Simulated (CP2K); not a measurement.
# C2H4BCl (SMILES C=CBCl): AM1

What is the vertical ionisation energy of C2H4BCl at AM1? 

Program for the calculation: CP2K 2026.2.

2 further runs of the same task are left out: 1 that didn't finish, 1 set aside as unsound or not needed. Runs told in other sessions of the task aren't counted.

## 1. The structure to begin with

C2H4BCl: 8 atoms, total charge 0, spin state singlet. SMILES: `C=CBCl`. The shape is that of a PBE0-D4/def2-TZVP optimisation. This is one conformer, not always the lowest.

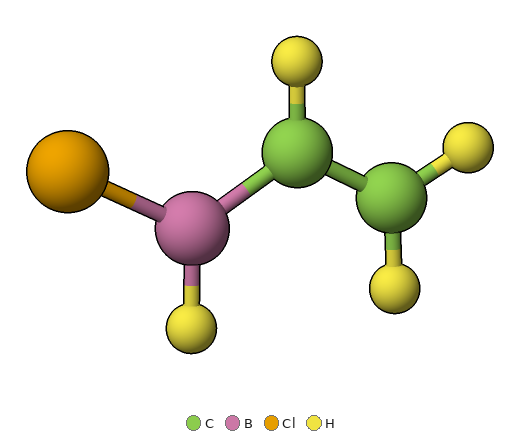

Viewed from a chosen angle; carbon green, boron pink, chlorine amber, hydrogen yellow.

## 2. A single-point energy at AM1

Input file molecule.pdb:

```
HETATM    1 C    MOL A   1       0.357   1.220  -0.260  1.00  0.00           C
HETATM    2 C    MOL A   1       0.354   0.058   0.401  1.00  0.00           C
HETATM    3 B    MOL A   1      -0.529  -1.094  -0.086  1.00  0.00           B
HETATM    4 Cl   MOL A   1      -0.555  -2.628   0.757  1.00  0.00          CL
HETATM    5 H    MOL A   1      -0.260   1.360  -1.143  1.00  0.00           H
HETATM    6 H    MOL A   1       0.965   2.067   0.045  1.00  0.00           H
HETATM    7 H    MOL A   1       0.984  -0.049   1.281  1.00  0.00           H
HETATM    8 H    MOL A   1      -1.225  -0.992  -1.050  1.00  0.00           H
END
```

Input file job.inp:

```
&global
   project_name job
   run_type ENERGY
   print_level MEDIUM
&end global

&force_eval
   method QUICKSTEP
   &dft
      charge 0
      multiplicity 1
      &qs
         method AM1
         eps_default 1.0E-10
         &se
            &coulomb
               cutoff [angstrom] 50
               rc_range [angstrom] 0
            &end coulomb
            &exchange
               cutoff [angstrom] 50
               rc_range [angstrom] 0
            &end exchange
         &end se
      &end qs
      ! cluster boundary conditions
      &poisson
         periodic NONE
         poisson_solver ANALYTIC
      &end poisson
      &scf
         scf_guess ATOMIC
         eps_scf 1.0E-07
         max_scf 80
         &diagonalization
            algorithm STANDARD
         &end diagonalization
         &mixing
            method DIRECT_P_MIXING
            alpha 0.4
         &end mixing
      &end scf
      &print
         &moments
            periodic F
            reference COM
            max_moment 1
         &end moments
         &mo ON
            energies T
            occupation_numbers T
            ndigits 6
            &each
               qs_scf 0
            &end each
            add_last NUMERIC
         &end mo
         &hirshfeld OFF
         &end hirshfeld
      &end print
   &end dft
   &subsys
      &cell
         abc [angstrom] 14.2 16.7 14.4
         periodic NONE
      &end cell
      &topology
         coord_file_name molecule.pdb
         coord_file_format PDB
         conn_file_format OFF
         &center_coordinates
         &end center_coordinates
      &end topology
   &end subsys
&end force_eval
```

On the command line:

```console
OMP_NUM_THREADS=1 cp2k.psmp -i job.inp > job.out 2>&1
```

Output:

```text
CP2K| version string:                                       CP2K version 2026.2
[...]
 GLOBAL| Method name                                                        CP2K
[...]
 GLOBAL| Run type                                                         ENERGY
[...]
                             - Atoms:                                          8
[...]
                             - Spherical basis functions:                     20
[...]
 Number of electrons:                                                         22
[...]
     1 P_Mix/Diag. 0.40E+00    0.0     0.68698557       -22.3613023039 -2.24E+01
[...]
    19 DIIS/Diag.  0.31E-07    0.0     0.00000003       -27.7267107952  0.00E+00
  *** SCF run converged in    19 steps ***
  Core-core repulsion energy [eV]:                           1111.10954174001699
  Core Hamiltonian energy [eV]:                             -1188.24271156502937
  Two-electron integral energy [eV]:                        -1354.69800140688449
  Electronic energy [eV]:                                   -1865.59171226847161
  Total energy [eV]:                                         -754.48217052845450
  Atomic reference energy [eV]:                               754.13303365432182
  Heat of formation [kcal/mol]:                                -8.05128822371783
[...]
 SE_DIPOLE| Moment [Debye]         -0.34314072      -2.07860298       0.74168397
 SE_DIPOLE| Derivative [a.u.]       0.00000000       0.00000000       0.00000000
 ENERGY| Total FORCE_EVAL ( QS ) energy [hartree]            -27.726710795219994
[...]
```

Run time: 0.26 s. Hardware: 1 thread of Arm Neoverse V1, shared host.

## 3. The doublet cation

molecule.pdb is that of step 2.

Input file mol.inp:

```
&GLOBAL
  PROJECT mol
  RUN_TYPE ENERGY
  PRINT_LEVEL MEDIUM
&END GLOBAL

&FORCE_EVAL
  METHOD QS
  &DFT
    CHARGE 1
    MULTIPLICITY 2
    SPIN_POLARIZED T
    &QS
      METHOD AM1
      EPS_DEFAULT 1.0E-10
      &SE
        &COULOMB
          CUTOFF [angstrom] 50
          RC_RANGE [angstrom] 0
        &END COULOMB
        &EXCHANGE
          CUTOFF [angstrom] 50
          RC_RANGE [angstrom] 0
        &END EXCHANGE
      &END SE
    &END QS
    &POISSON
      PERIODIC NONE
      POISSON_SOLVER ANALYTIC
    &END POISSON
    &SCF
      SCF_GUESS ATOMIC
      EPS_SCF 1.0E-07
      MAX_SCF 80
      &DIAGONALIZATION
        ALGORITHM STANDARD
      &END DIAGONALIZATION
      &MIXING
        METHOD DIRECT_P_MIXING
        ALPHA 0.4
      &END MIXING
    &END SCF
    &PRINT
      &MOMENTS
        PERIODIC F
        REFERENCE COM
        MAX_MOMENT 1
      &END MOMENTS
      &MO ON
        ENERGIES T
        OCCUPATION_NUMBERS T
        NDIGITS 6
        &EACH
          QS_SCF 0
        &END EACH
        ADD_LAST NUMERIC
      &END MO
      &HIRSHFELD OFF
      &END HIRSHFELD
    &END PRINT
  &END DFT
  &SUBSYS
    &CELL
      ABC 14.2 16.7 14.4
      PERIODIC NONE
    &END CELL
    &TOPOLOGY
      COORD_FILE_NAME molecule.pdb
      COORD_FILE_FORMAT PDB
      CONN_FILE_FORMAT OFF
      &CENTER_COORDINATES
      &END CENTER_COORDINATES
    &END TOPOLOGY
  &END SUBSYS
&END FORCE_EVAL
```

On the command line:

```console
OMP_NUM_THREADS=1 cp2k.psmp -i mol.inp -o mol.out
```

Output:

```text
CP2K| version string:                                       CP2K version 2026.2
[...]
 GLOBAL| Method name                                                        CP2K
[...]
 GLOBAL| Run type                                                         ENERGY
[...]
                             - Atoms:                                          8
[...]
                             - Spherical basis functions:                     20
[...]
 Number of electrons:                                                         11
[...]
     1 P_Mix/Diag. 0.40E+00    0.0     0.38337653       -21.9148552799 -2.19E+01
[...]
    69 DIIS/Diag.  0.50E-07    0.0     0.00000010       -27.3348536697 -1.17E-13
  *** SCF run converged in    69 steps ***
  Core-core repulsion energy [eV]:                           1111.10954174001699
  Core Hamiltonian energy [eV]:                             -1140.72745012312066
  Two-electron integral energy [eV]:                        -1428.40257496970617
  Electronic energy [eV]:                                   -1854.92873760797374
  Total energy [eV]:                                         -743.81919586795675
  Atomic reference energy [eV]:                               754.13303365432182
  Heat of formation [kcal/mol]:                               237.84276844715734
[...]
 SE_DIPOLE| Moment [Debye]          0.48701506      -1.66175447       1.58244459
 SE_DIPOLE| Derivative [a.u.]       0.00000000       0.00000000       0.00000000
 ENERGY| Total FORCE_EVAL ( QS ) energy [hartree]            -27.334853669661545
[...]
```

It took 0.4 s on 1 thread of Arm Neoverse V1, shared host.

## 4. What came out

Level: AM1.

| quantity | value |
| --- | --- |
| singlet C2H4BCl: total energy | -27.72671 Eh |
| singlet C2H4BCl: dipole moment | 2.23 D |
| singlet C2H4BCl: HOMO energy | -10.94 eV |
| singlet C2H4BCl: heat of formation | -8.1 kcal/mol |
| doublet cation: total energy | -27.33485 Eh |
| doublet cation: HOMO energy (highest over α and β) | -16.29 eV |
| doublet cation: heat of formation | 237.8 kcal/mol |
| vertical ionisation energy (to the doublet cation) | 10.663 eV |

**Reading.** The vertical ionisation energy comes to 10.66 eV (246 kcal/mol).
